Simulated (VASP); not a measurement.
# K: K into a neighbouring K vacancy, part 5 of 5

Wanted: the minimum-energy path in K for this move: K into a neighbouring K vacancy.

VASP 6.6.1; PBEsol; plane waves and PAW (K_pv).

So far. Step 3 (Relax the start): The run ended after 2 ionic steps, 0.001 eV below its first step, once the forces on the free atoms met EDIFFG = -0.05. Step 4 (Relax the end): The run ended after 4 ionic steps, 0.012 eV below its first step, once the forces on the free atoms met EDIFFG = -0.05.

**5. Nudged elastic band (continued)**

OUTCAR, selected parts (step 5):

```text
   NELECT =     371.0000    total number of electrons

  tangential force (eV/A)        -0.005191
  left and right image   1.157197  1.148103 A

  tangential force (eV/A)        -0.010895
  left and right image   1.158565  1.150541 A

 E-fermi :  -1.1792

 k-point     1 :       0.2500    0.2500    0.2500
  band No.  band energies     occupation
    ...
    181      -1.3798      2.06757
    182      -1.3606      2.07084
    183      -1.3578      2.07055
    184      -1.3575      2.07050
    185      -1.3012      1.98677
    186      -1.0943      0.19158
    187      -1.0938      0.18872
    188      -1.0935      0.18689
    189      -1.0773      0.09536
    190      -1.0770      0.09399
    ...

 POSITION                                       TOTAL-FORCE (eV/Angst)
 -----------------------------------------------------------------------------------
      5.32646     -0.01158     -0.02448         0.023945     -0.006059     -0.006593
     10.41867      0.01180     -0.00120        -0.019162     -0.003836     -0.006551
     15.65821      5.33583     -0.02966         0.000545      0.013339     -0.004191
     -0.01492     -0.03117      5.33120        -0.005356     -0.002095      0.017557
      1.97169      1.96613      1.96275         0.030762      0.041959      0.039262
      5.18021      5.18410     15.72373        -0.015378     -0.015979      0.007670
      5.17125      0.03976      5.17497        -0.013434      0.008531     -0.014277
      7.84104      2.62482      2.62551         0.010923      0.001103     -0.001157
     10.46208      5.22232     15.67791        -0.003311      0.002835     -0.002111
     10.44850     -0.00671      5.22603        -0.000233      0.000056      0.001443
     13.05982      2.56986      2.57086         0.001000     -0.007323     -0.007628
      0.01532     10.42049     -0.00466        -0.008035     -0.017723     -0.004463
     15.73092      5.17830      5.18108         0.009293     -0.017311     -0.017406
      2.61516      7.84054      2.62258         0.001251      0.011735     -0.001911
      5.24029     10.42790     -0.00249        -0.001176      0.005089     -0.003940
     15.69365     15.68324     10.40564        -0.003487     -0.003911     -0.015551
      2.62264      2.62469      7.85415         0.001021     -0.000084      0.005562
      5.16251      5.17989      5.17180        -0.018101     -0.022877     -0.020137
      7.84690      7.83799      2.61925        -0.002358     -0.008199      0.002485
     10.45563     10.44705     15.68430         0.003779      0.006692      0.002627
      5.23739     -0.00791     10.44632         0.001349      0.000243     -0.002095
      7.83824      2.62948      7.83399        -0.004268     -0.003185     -0.003613
     10.46394      5.23130      5.22333         0.001741     -0.001444     -0.001513
     13.07609      7.84827      2.61024        -0.005623      0.000286      0.010015
[...]
-----------------------------------------------------------------------------------
    total drift:                               -0.016050     -0.009773      0.006519

  FREE ENERGIE OF THE ION-ELECTRON SYSTEM (eV)
  ---------------------------------------------------
  free  energy   TOTEN  =       -58.1849004142 eV

  energy  without entropy=      -58.3013158602  energy(sigma->0) =      -58.22370556

  tangential force (eV/A)        -0.030873
  left and right image   1.163210  1.159430 A

[... 6 parts as in an earlier step ...]

[... 6 further parts left out ...]
```

The path, image by image:

```csv
image,path (A),energy (eV),"K5: x, y, z (Å)"
0,0.000,0.0000,"2.600, 2.611, 2.604"
1,1.163,-0.0041,"1.972, 1.966, 1.963"
2,2.323,0.0396,"1.314, 1.306, 1.305"
3,3.482,-0.0054,"0.650, 0.649, 0.647"
4,4.645,-0.0068,"0.009, 0.009, 0.008"
```

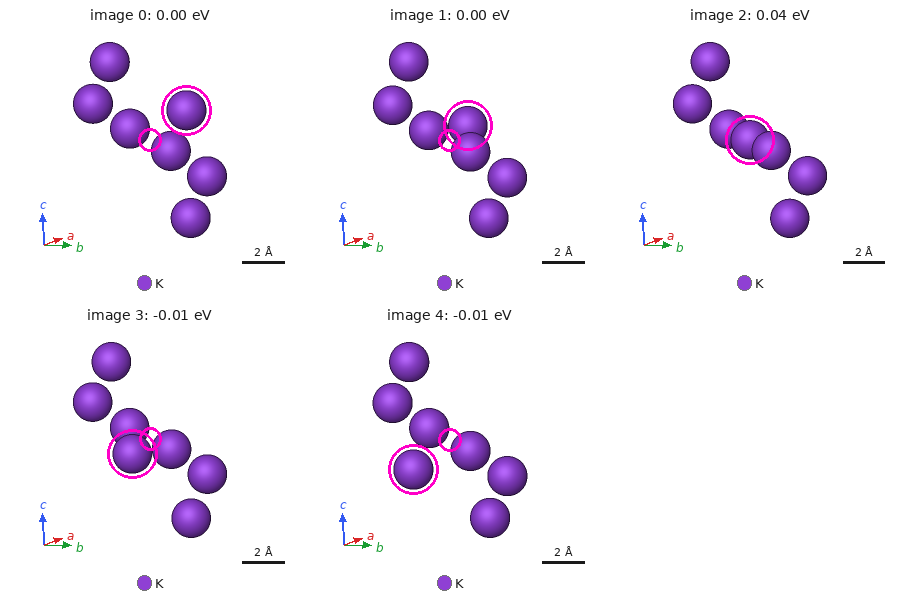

Images along the path; K5 is ringed. A ring with no atom in it marks the empty centre.

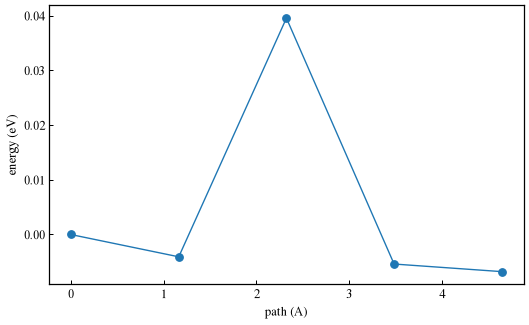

Energy along the path.

Numbers from this step:

```
electronic cycles                        : 62
path length                              : 4.645 Å
barrier                                  : 0.03957 eV
barrier in the reverse direction         : 0.04636 eV
barrier from a spline through the images : 0.03956 eV
reaction energy                          : -0.006793 eV
```

What the program prints for this run, and its count of cycles, belong to image 1; the force that counts for the threshold is the band's, across the path.

**6. What came out**

```
hop                                      : K into a neighbouring K vacancy
barrier                                  : 0.0396 eV
barrier in the reverse direction         : 0.0464 eV
barrier from a spline through the images : 0.0396 eV
reaction energy                          : -0.00679 eV
path length                              : 4.65 Å
```

The barrier is 0.04 eV forwards and 0.05 eV backwards. A barrier this low is not resolved by the force threshold of the band. Both ends are alike and an image sits at the midpoint, which is the saddle if the path is symmetric. The band met its force threshold after 8 steps. Cell and mesh are small and were not tested. The band started on a straight line, so other routes may lie lower.

Wall times in the study that this comes from, which may hold more runs than are used here (VASP, PBEsol, K), all on 6 MPI ranks of Intel Xeon Platinum 8259CL at 2.50GHz (Skylake/Cascade Lake), shared host:

| run | atoms | k-mesh | cutoff | runs | wall time |
| --- | --- | --- | --- | --- | --- |
| cell relaxation | 1 | 9×9×9 | 350 eV | 1 | 3.8 s |
| relaxation of atoms | 53 | 2×2×2 | 280 eV | 2 | 4.5 to 9.5 min each |
| nudged elastic band | 53 | 2×2×2 | 280 eV | 1 | 33 min |

[Lines on the potential files, build, host, timing and source positions are cut from VASP's logs without a mark.]

[Logs are printed without paths, hosts, clocks, repeated set-up lines and the standing remarks that a program may print on its own settings, such as how far it seeks lower states.]

[Hosts, paths, dates, database ids (printed as entryN), source tags and the programs' standing remarks are cut or masked in the printed files.]

[Runs that stopped without an error message from VASP are left out.]
